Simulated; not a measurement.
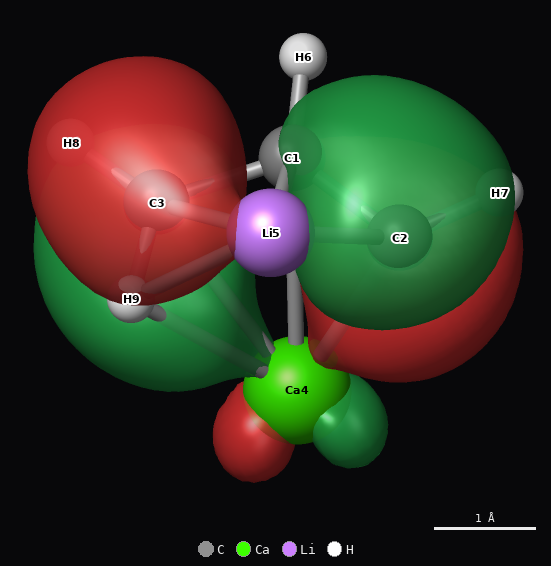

C$_{3}$H$_{4}$CaLi (doublet). The HOMO−1 (α) at ±0.08 Å⁻³ᐟ² (green and red are the two phases), seen across its widest extent.

Geometry: PBE0-D3(BJ)/def2-SVP.

Theory: isolated molecule in a Gaussian basis; Kohn-Sham density functional theory, functional PBE0.

```xyz
9

C    -0.0466   -0.0720    0.1373
C     0.8927    0.6048    0.9155
C    -1.3775    0.4199   -0.0383
Ca   -0.8281    0.4188    2.5455
Li    0.1332    1.8987   -0.3689
H     0.1496   -1.0370   -0.3640
H     1.8867    0.1351    0.9750
H    -2.1346   -0.0913   -0.6347
H    -1.6827    1.4149    0.3495
```

### Describe this orbital and give its energy.

By Hirshfeld shares it lies mainly on C3 (about 30 %), C2 (about 30 %), Ca4 (about 10 %), C1 (about 10 %) and Li5 (about 5 %). Its energy is −5.09 eV.

The run behind this (9 atoms in its input) took 14 s (wall time) on 2 threads of Arm Neoverse V1. The host was shared, and the program was a development build.
